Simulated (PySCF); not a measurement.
Excited-state calculation, with input and output: C6H6S

System: C6H6S.
Method: TDDFT PBE0/def2-SVPD, vertical, gas phase, core orbitals frozen in the response (PySCF 2.14.0).

The run did not end well. The geometry comes from this level: GFN2-xTB.

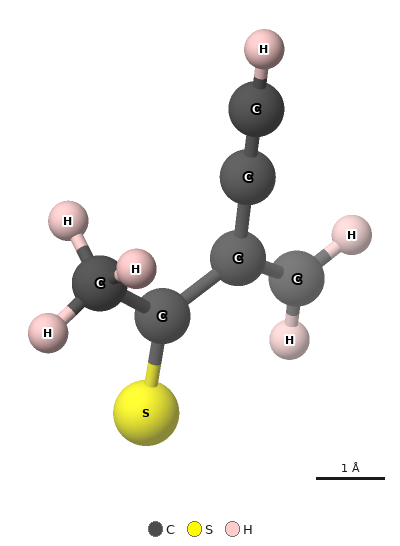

**Figure 1.** The structure as given in the input (ball-and-stick view, seen at a tilt). Bond lengths as drawn: C–C 1.20 to 1.49 Å, C–H 1.05 to 1.09 Å and C–S 1.63 Å.

The input:
```
{"job": {"kind": "uv", "xc": "PBE0", "basis": "def2-SVPD", "nstates": 12, "ntriplets": 5, "tda": false, "scf": {"diis": false, "max_cycle": 80}}, "charge": 0, "multiplicity": 1}
C      2.148254    -0.564174     0.868325
C      1.246377     0.028342     0.342885
C      0.183625     0.729934    -0.288257
C      0.310770     2.036685    -0.568290
C     -1.022035    -0.032650    -0.603234
C     -1.060250    -1.459572    -0.178911
S     -2.289907     0.638237    -1.386425
H      2.939619    -1.074860     1.330774
H     -0.491982     2.573546    -1.044558
H      1.207684     2.579863    -0.327460
H     -0.979553    -1.525857     0.907282
H     -0.210742    -2.000678    -0.597205
H     -1.986247    -1.928329    -0.501388
```

The first line tells a small driver script what to run in PySCF; the rest is the geometry in Å.

Hardware: 1 CPU thread, shared host.

Command:
```bash
OMP_NUM_THREADS=1 python <driver script> task.json out
```

Log:
```
final grid: 111232 points
cycle   1  E = -629.5761501605  dE =  9.460e-01  |g| = 4.106e-01  |ddm| = 1.379e+01
cycle   2  E = -629.5213139651  dE =  5.484e-02  |g| = 6.164e-01  |ddm| = 3.228e+00
cycle   3  E = -629.2823928645  dE =  2.389e-01  |g| = 1.085e+00  |ddm| = 3.771e+00
cycle   4  E = -627.9040711788  dE =  1.378e+00  |g| = 2.507e+00  |ddm| = 1.324e+01
cycle   5  E = -620.3205522530  dE =  7.584e+00  |g| = 4.747e+00  |ddm| = 3.688e+01
cycle   6  E = -592.5759459879  dE =  2.774e+01  |g| = 1.005e+01  |ddm| = 7.287e+01
cycle   7  E = -561.2119376471  dE =  3.136e+01  |g| = 8.836e+00  |ddm| = 1.770e+02
cycle   8  E = -566.0075346663  dE = -4.796e+00  |g| = 1.243e+01  |ddm| = 2.309e+02
cycle   9  E = -550.1567107039  dE =  1.585e+01  |g| = 9.918e+00  |ddm| = 2.622e+02
cycle  10  E = -567.2545676401  dE = -1.710e+01  |g| = 1.116e+01  |ddm| = 2.852e+02
[... 60 cycles left out ...]
cycle  71  E = -256.3175302025  dE =  1.485e+02  |g| = 1.985e+01  |ddm| = 9.219e+02
cycle  72  E = -404.8370347135  dE = -1.485e+02  |g| = 9.928e+00  |ddm| = 9.219e+02
cycle  73  E = -256.3175302025  dE =  1.485e+02  |g| = 1.985e+01  |ddm| = 9.219e+02
cycle  74  E = -404.8370347136  dE = -1.485e+02  |g| = 9.928e+00  |ddm| = 9.219e+02
cycle  75  E = -256.3175302025  dE =  1.485e+02  |g| = 1.985e+01  |ddm| = 9.219e+02
cycle  76  E = -404.8370347136  dE = -1.485e+02  |g| = 9.928e+00  |ddm| = 9.219e+02
cycle  77  E = -256.3175302026  dE =  1.485e+02  |g| = 1.985e+01  |ddm| = 9.219e+02
cycle  78  E = -404.8370347136  dE = -1.485e+02  |g| = 9.928e+00  |ddm| = 9.219e+02
cycle  79  E = -256.3175302025  dE =  1.485e+02  |g| = 1.985e+01  |ddm| = 9.219e+02
cycle  80  E = -404.8370347135  dE = -1.485e+02  |g| = 9.928e+00  |ddm| = 9.219e+02
SCF not converged, last energy = -404.8370347135
```

Outcome:

| quantity | value |
| --- | --- |
| outcome | not converged |
| total energy | −404.837035 hartree |
| HOMO | −100.45 eV |
| LUMO | −99.25 eV |
| dipole moment | 417.69 D |
| wall time | 60 s |
| peak memory | 0.72 GiB |

Some settings of this run were drawn to be unusual or wrong. The run did not converge. At least one of its steps failed, so the values that rest on that step are not results.

Hardware: one thread of Intel Xeon 6975P-C. The machine was shared with other jobs.
